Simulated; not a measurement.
# NiAl/GaN/Ag, plane by plane

A film of GaN between NiAl and Ag, with empty space beyond the electrodes. The atoms were relaxed with PBE.

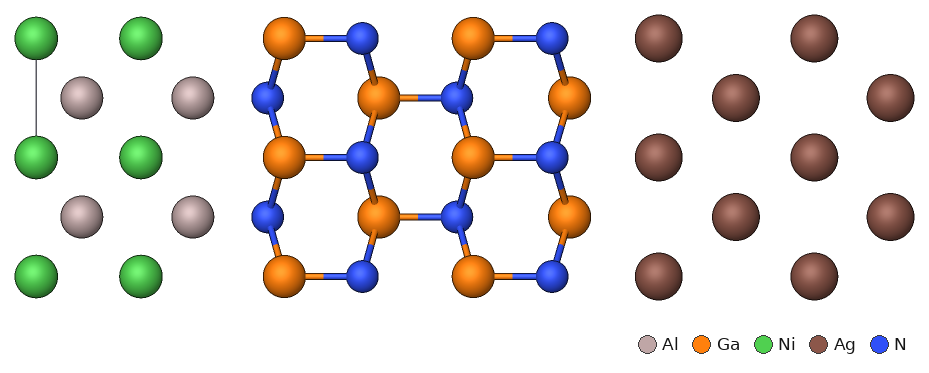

GaN has the rock-salt structure here. Left to right the picture shows four planes of NiAl, four planes that hold Ga and N, and four planes of Ag. From its first to its last plane the GaN film measures 7.23 Å. Next to it the electrodes' nearest planes stand 2.11 Å away on the left and 2.48 Å on the right. The film's planes are no longer flat: the atoms of one plane differ in height by up to 0.44 Å. To share one net in the plane, the materials are stretched (+) or compressed (−) along the interface: NiAl by +4.5 % and Ag by +2.9 %.

| plane | atoms | distance to the next (Å) |
| --- | --- | --- |
| 1 | 1 Ni | 1.15 |
| 2 | 1 Al | 1.50 |
| 3 | 1 Ni | 1.32 |
| 4 | 1 Al | 2.11 |
| 5 | 1 N and 1 Ga | 2.40 |
| 6 | 1 N and 1 Ga | 2.40 |
| 7 | 1 N and 1 Ga | 2.43 |
| 8 | 1 N and 1 Ga | 2.48 |
| 9 | 1 Ag | 1.96 |
| 10 | 1 Ag | 1.99 |
| 11 | 1 Ag | 1.93 |
| 12 | 1 Ag |  |

Run time: 3.7 min on 4 threads of Intel Xeon Platinum 8259CL at 2.50GHz (Skylake/Cascade Lake), shared host (relaxation of atoms, PBE, AlGa2NiAg2N2, 16 atoms, k-mesh 8×8×1, cutoff 420 eV).
